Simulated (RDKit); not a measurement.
**Geometry relaxation of CH$_{5}$ClOSi**

The run: geometry relaxation of CH$_{5}$ClOSi. Method and program: MMFF94 (RDKit 2026.09.1).

The geometry comes from this level: GFN2-xTB.

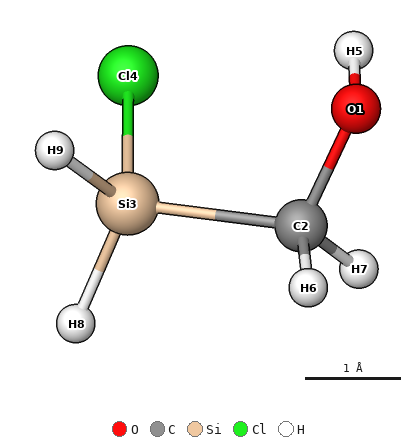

The starting structure (ball-and-stick view, seen at a tilt; atoms are numbered from 1 in the order of the input).

## Input file (run.py)
```python
# MMFF94 minimise with RDKit
import json
import numpy as np
from rdkit import Chem
from rdkit.Chem import AllChem
from rdkit.Chem import rdDetermineBonds

mol = Chem.MolFromXYZFile("mol.xyz")
rdDetermineBonds.DetermineBonds(mol, charge=0)
print("perceived SMILES:", Chem.MolToSmiles(Chem.RemoveHs(mol)))
symbols = [a.GetSymbol() for a in mol.GetAtoms()]
start = mol.GetConformer().GetPositions().copy()

props = AllChem.MMFFGetMoleculeProperties(mol, mmffVariant="MMFF94")
ff = AllChem.MMFFGetMoleculeForceField(mol, props)
e0 = ff.CalcEnergy()
print(f"start   E = {e0:.5f} kcal/mol")
path, flag, n = [], 1, 0
while flag and n < 2000:
    flag = ff.Minimize(maxIts=20, forceTol=0.0001)
    n += 20
    path.append((n, ff.CalcEnergy(), mol.GetConformer().GetPositions().tolist()))
    print(f"{n:5d}   E = {path[-1][1]:.5f} kcal/mol")
print("converged" if flag == 0 else "iteration limit reached")
final = mol.GetConformer().GetPositions()
for a, p in zip(symbols, final):
    print(f"{a:<2} {p[0]:11.5f} {p[1]:11.5f} {p[2]:11.5f}")
print(f"energy gained {e0 - path[-1][1]:.4f} kcal/mol")
json.dump(dict(symbols=symbols, start=start.tolist(), start_energy=e0, energy=path[-1][1], final=final.tolist(), path=path, success=flag == 0), open("results.json", "w"))
```

## File mol.xyz
```
9

O     -0.199250     1.595330    -0.646040
C      0.666730     0.511100    -0.345330
Si    -0.225330    -0.816890     0.705990
Cl    -1.820770    -1.421950    -0.374640
H     -0.947130     1.260290    -1.152670
H      1.496070     0.953420     0.207580
H      1.086430     0.097970    -1.272440
H      0.659870    -1.953800     0.933840
H     -0.716620    -0.225460     1.943720
```

Launch command:
```bash
python run.py
```

## Log
```
perceived SMILES: OC[SiH2]Cl
start   E = 37.95424 kcal/mol
   20   E = 35.39394 kcal/mol
   40   E = 35.37778 kcal/mol
   60   E = 35.37770 kcal/mol
   80   E = 35.37770 kcal/mol
converged
O     -0.16236     1.66356    -0.72679
C      0.61620     0.52249    -0.33262
Si    -0.20065    -0.79962     0.71284
Cl    -1.86775    -1.46142    -0.28718
H     -0.91179     1.34086    -1.26116
H      1.48191     0.91167     0.21298
H      1.00243     0.06930    -1.25197
H      0.69556    -1.96962     0.90555
H     -0.65356    -0.27720     2.02835
energy gained 2.5765 kcal/mol
```

## Trajectory as extended XYZ (Å, eV, eV/Å), 4 frames, from step=20 to step=80
```
9
Properties=species:S:1:pos:R:3 step=20 energy=1.53483
O    -0.1567    1.6686   -0.7237
C     0.6188    0.5211   -0.3381
Si   -0.2020   -0.7997    0.7138
Cl   -1.8585   -1.4730   -0.2996
H    -0.9207    1.3474   -1.2358
H     1.4911    0.9001    0.2042
H     0.9954    0.0689   -1.2619
H     0.7006   -1.9692    0.9210
H    -0.6681   -0.2641    2.0201
9
Properties=species:S:1:pos:R:3 step=40 energy=1.53413
O    -0.1617    1.6643   -0.7257
C     0.6160    0.5222   -0.3330
Si   -0.2009   -0.7996    0.7129
Cl   -1.8664   -1.4639   -0.2882
H    -0.9117    1.3430   -1.2600
H     1.4827    0.9102    0.2119
H     1.0007    0.0688   -1.2529
H     0.6958   -1.9688    0.9073
H    -0.6545   -0.2764    2.0277
9
Properties=species:S:1:pos:R:3 step=60 energy=1.53412
O    -0.1623    1.6636   -0.7267
C     0.6162    0.5225   -0.3327
Si   -0.2006   -0.7996    0.7128
Cl   -1.8677   -1.4615   -0.2872
H    -0.9119    1.3410   -1.2610
H     1.4820    0.9116    0.2129
H     1.0024    0.0693   -1.2520
H     0.6956   -1.9696    0.9057
H    -0.6537   -0.2772    2.0283
9
Properties=species:S:1:pos:R:3 step=80 energy=1.53412
O    -0.1624    1.6636   -0.7268
C     0.6162    0.5225   -0.3326
Si   -0.2006   -0.7996    0.7128
Cl   -1.8678   -1.4614   -0.2872
H    -0.9118    1.3409   -1.2612
H     1.4819    0.9117    0.2130
H     1.0024    0.0693   -1.2520
H     0.6956   -1.9696    0.9055
H    -0.6536   -0.2772    2.0284
```

## Results in brief

```csv
quantity,value
outcome,converged
total energy,0.056378 hartree
hardware,"1 thread of Arm Neoverse N1, 54 GiB of memory available, shared host"
peak memory,0.075 GiB
```

Run time: the RDKit run behind this (9 atoms in its input) took 0.37 s on one thread of Arm Neoverse N1. The machine was shared with other jobs.
